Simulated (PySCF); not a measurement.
**NMR shielding calculation of C6H4S2**

System: C6H4S2 (thieno[3,2-b]thiophene).
Method: GIAO PBE0/pcSseg-1 NMR shielding, non-relativistic, gas phase (PySCF 2.14.0).

The geometry comes from this level: GFN2-xTB, MD frame at 425 fs, 200 K. It belongs to a series of runs on one base structure; here: MD frame at 425 fs, 200 K. Figures and captions count atoms from 1; the log counts them from 0 in places.

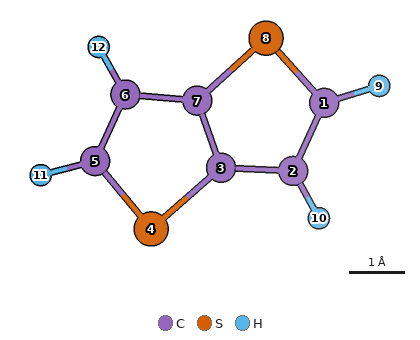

The input geometry (ball-and-stick view, seen at a tilt; atoms are numbered from 1 in the order of the input).

## Input
```
{"job": {"kind": "nmr", "xc": "PBE0", "basis": "pcSseg-1", "pop": false}, "charge": 0, "multiplicity": 1}
C     -2.700200     0.027900     0.988300
C     -1.937100    -1.115900     0.838700
C     -0.680500    -0.779800     0.319100
S      0.742800    -1.647300    -0.109000
C      1.515000    -0.181700    -0.528400
C      0.776900     0.926500    -0.307300
C     -0.474700     0.549500     0.126400
S     -1.888600     1.452000     0.491200
H     -3.728300     0.140100     1.297800
H     -2.240400    -2.086900     1.040500
H      2.509600    -0.227400    -0.950900
H      1.095900     1.907200    -0.525000
```

The first line tells a small driver script what to run in PySCF; the rest is the geometry in Å.

Launched with:
```bash
OMP_NUM_THREADS=1 python <driver script> task.json out
```

## Log
```
coarse grid: 12248 points
cycle   1  E = -1026.7060508140  dE =  1.942e+00  |g| = 3.453e-01  |ddm| = 4.081e+00
cycle   2  E = -1026.6834348430  dE =  2.262e-02  |g| = 4.504e-01  |ddm| = 9.279e-01
cycle   3  E = -1026.7355110211  dE = -5.208e-02  |g| = 8.820e-02  |ddm| = 5.998e-01
cycle   4  E = -1026.7372370262  dE = -1.726e-03  |g| = 3.809e-02  |ddm| = 1.296e-01
cycle   5  E = -1026.7375946260  dE = -3.576e-04  |g| = 9.701e-03  |ddm| = 4.677e-02
cycle   6  E = -1026.7376191942  dE = -2.457e-05  |g| = 1.828e-03  |ddm| = 1.331e-02
cycle   7  E = -1026.7376197317  dE = -5.375e-07  |g| = 8.164e-04  |ddm| = 2.266e-03
final grid: 112232 points
cycle   8  E = -1026.7905459811  dE = -1.736e-05  |g| = 1.007e-02  |ddm| = 3.896e-02
cycle   9  E = -1026.7905119271  dE =  3.405e-05  |g| = 1.508e-02  |ddm| = 2.704e-02
cycle  10  E = -1026.7905710537  dE = -5.913e-05  |g| = 1.502e-03  |ddm| = 1.848e-02
cycle  11  E = -1026.7905716053  dE = -5.515e-07  |g| = 4.012e-04  |ddm| = 1.932e-03
cycle  12  E = -1026.7905716484  dE = -4.313e-08  |g| = 4.592e-05  |ddm| = 4.766e-04
cycle  13  E = -1026.7905716488  dE = -3.613e-10  |g| = 2.546e-05  |ddm| = 9.258e-05
```

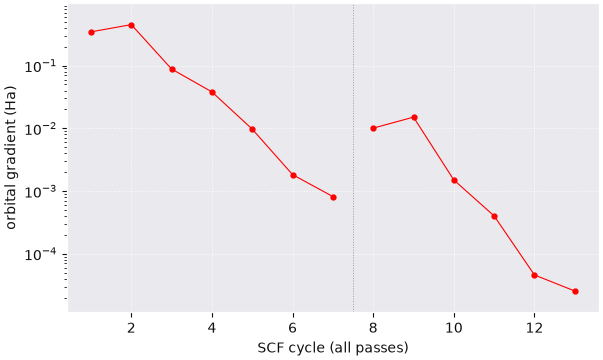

Convergence of the self-consistent field: orbital gradient against the SCF cycle. The dotted line marks the change from a coarse to the final integration grid. The first 7 cycles use a coarse grid, the final grid takes over at cycle 8, and the field converges after 13 cycles in all.

```
converged SCF energy = -1026.7905716488

GIAO shielding tensors (ppm)
atom      isotropic    diamagn.    paramagn.     s11        s22        s33       span
  0 C       50.876     262.422    -211.546    -34.692     53.418    133.903    168.595
  1 C       63.324     247.221    -183.897    -17.115     48.011    159.076    176.192
  2 C       46.412     262.986    -216.574     -1.418     22.168    118.486    119.904
  3 S      338.124    1055.718    -717.594    194.432    364.731    455.209    260.777
  4 C       53.182     258.957    -205.774    -32.179     59.363    132.363    164.542
  5 C       67.090     248.058    -180.967    -16.967     56.307    161.930    178.897
  6 C       45.941     263.235    -217.294     -0.012     22.278    115.558    115.570
  7 S      328.238    1056.223    -727.985    174.398    351.758    458.558    284.160
  8 H       24.324      29.745      -5.421     20.612     24.779     27.581      6.970
  9 H       24.914      31.211      -6.297     20.802     26.341     27.598      6.795
 10 H       24.518      30.116      -5.598     20.606     25.104     27.844      7.238
 11 H       24.721      31.294      -6.572     20.502     26.089     27.573      7.071
```

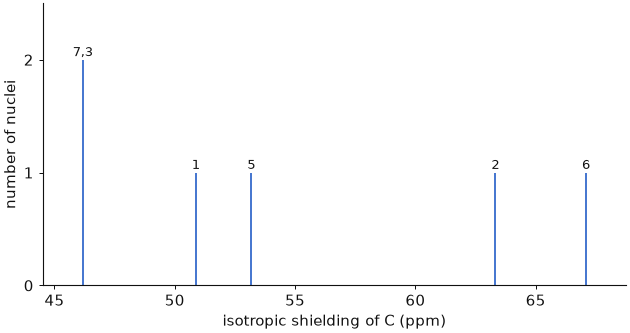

Isotropic shieldings of the carbon nuclei in this fixed geometry, labelled by atom number; shielding grows to the right, so chemical shift grows to the left. The least shielded is C7 (45.9 ppm), the most shielded C6 (67.1 ppm).

## Key numbers

| quantity | value |
| --- | --- |
| outcome | converged |
| total energy | −1026.790572 hartree |
| HOMO | −6.29 eV |
| LUMO | −0.84 eV |
| dipole moment | 0.15 D |
| isotropic shielding, C | 45.9 to 67.1 ppm |
| isotropic shielding, S | 328.2 to 338.1 ppm |
| isotropic shielding, H | 24.3 to 24.9 ppm |
| hardware | 1 CPU thread, shared host |
| wall time | 36 s |
| peak memory | 0.81 GiB |

Hardware: one thread of AMD EPYC. The machine was shared with other jobs.
